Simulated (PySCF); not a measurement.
## Electronic structure of C$_{3}$H$_{9}$BO$_{2}$Si in real space

```yaml
atoms:
  - { symbol: C, position_ang: [3.2856, -0.6210, -0.2379] }
  - { symbol: C, position_ang: [2.6325, 0.4501, 0.1835] }
  - { symbol: B, position_ang: [1.4528, 0.4978, 1.2240] }
  - { symbol: O, position_ang: [0.1914, 0.4261, 0.8433] }
  - { symbol: Si, position_ang: [-0.8520, 0.3205, -0.3772] }
  - { symbol: O, position_ang: [-2.1909, -0.1547, 0.3898] }
  - { symbol: C, position_ang: [-3.4516, -0.3962, -0.1478] }
  - { symbol: H, position_ang: [3.0495, -1.6059, 0.1323] }
  - { symbol: H, position_ang: [4.0841, -0.5737, -0.9631] }
  - { symbol: H, position_ang: [2.9235, 1.4117, -0.2319] }
  - { symbol: H, position_ang: [1.6711, 0.6347, 2.3766] }
  - { symbol: H, position_ang: [-0.9930, 1.6578, -0.9568] }
  - { symbol: H, position_ang: [-0.4269, -0.6603, -1.3780] }
  - { symbol: H, position_ang: [-4.1260, -0.6557, 0.6688] }
  - { symbol: H, position_ang: [-3.4182, -1.2211, -0.8637] }
  - { symbol: H, position_ang: [-3.8321, 0.4898, -0.6618] }
```

Geometry: GFN2-xTB.

Level of theory: PySCF, PBE0/pcSseg-1, SCF density, gas phase, non-relativistic.

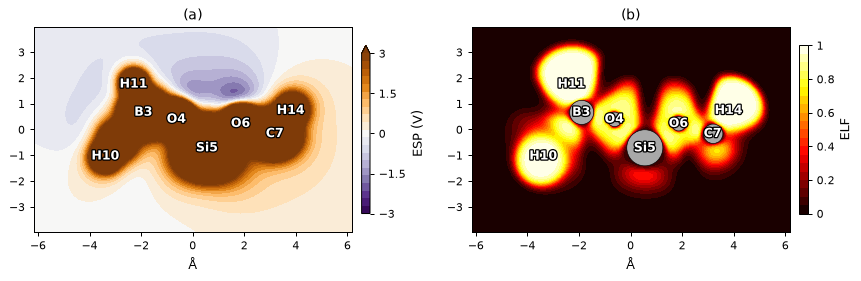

Figure 1. (a) electrostatic potential; (b) electron localisation function on the plane of atoms Si5, O6 and C7. Grey discs cover the atomic cores in the ELF map.

Question: What do the fields say about this system?

Answer: The section cuts through B, O, Si, C and H sites. B–O (1.32 Å): the ELF peaks at about 0.90 between the atoms: a polar covalent bond. C–O (1.39 Å): the ELF peaks at about 0.90 between the atoms: a polar covalent bond. Si–O (1.61 Å): the ELF peaks at about 0.85 between the atoms (a short, strongly polar bond). C–H (1.09 Å): the ELF climbs to about 1 towards the hydrogen, as it does in any bond to H: a covalent bond by its length. B–H (1.18 Å): the ELF climbs to about 1 towards the hydrogen (an ordinary covalent bond to hydrogen). The ELF also peaks beside O6 and O4, away from the bonds: lone-pair regions. In this plane, outside the dense part of the molecule, the potential is most negative (−1.9 V) near O6.

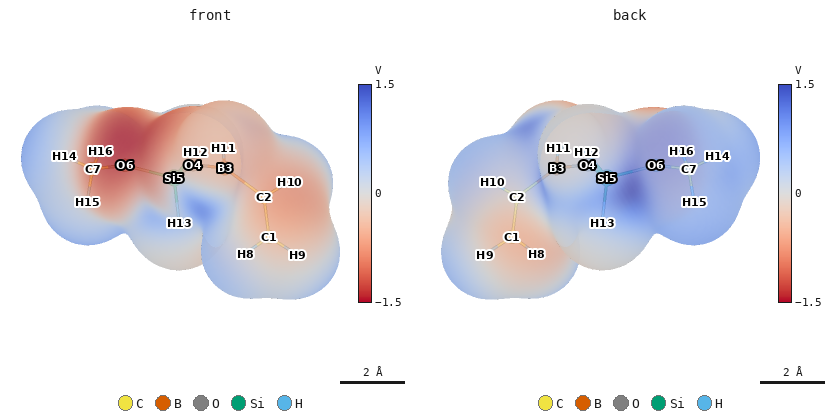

Figure 2. The molecular electrostatic potential painted on the density surface at 0.001 e/bohr³, seen from the front and from behind; red is negative and blue positive.

Question: Where is the surface potential most negative and most positive?

Answer: The most negative region (about −1.4 V, or −32 kcal/mol for a unit charge) lies over O6, the most positive (about +1.2 V, or +28 kcal/mol for a unit charge) over Si5. O6 is a likely acceptor of a hydrogen bond.

Question: How polar is the molecule by this calculation?

Answer: Its dipole moment is 2.29 D.

Cost: the PBE0/pcSseg-1 NMR shielding run behind this (16 atoms in its input) needed 42 s (wall time) on one thread of Arm Neoverse N1, with a peak memory of 0.79 GiB. The host was shared with other jobs, which can slow a run.
